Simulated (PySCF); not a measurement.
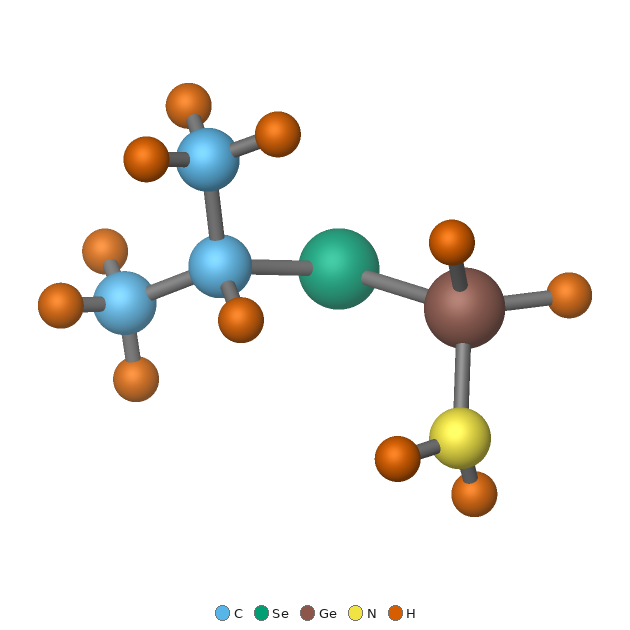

The geometry was computed by an optimisation with GFN2-xTB. No frequency run is at hand to confirm it as a minimum. Method: ωB97X-D/def2-SVPD, gas phase (PySCF 2.14.0). Excitations: vertical, linear response.

Question: Give the LUMO energy (Kohn–Sham orbital) at this level.

Answer: 1.51 eV.

Question: Give the HOMO energy (Kohn–Sham orbital) at this level.

Answer: −8.15 eV.

Question: What is the lowest vertical singlet excitation?

Answer: 4.82 eV.

Question: What is the brightest of the 8 lowest singlets?

Answer: 6.98 eV.

The geometry is semi-empirical. Around Ge, Se such bond lengths and angles can be off by a tenth of an ångström or more and by several degrees, and values that hang on the shape move with them.

Time and hardware: the TDDFT wB97X-D/def2-SVPD run behind this (17 atoms in its input) took 1.9 min on one thread of Arm Neoverse V1, with a peak memory of 1.2 GiB. The host was shared with other jobs.
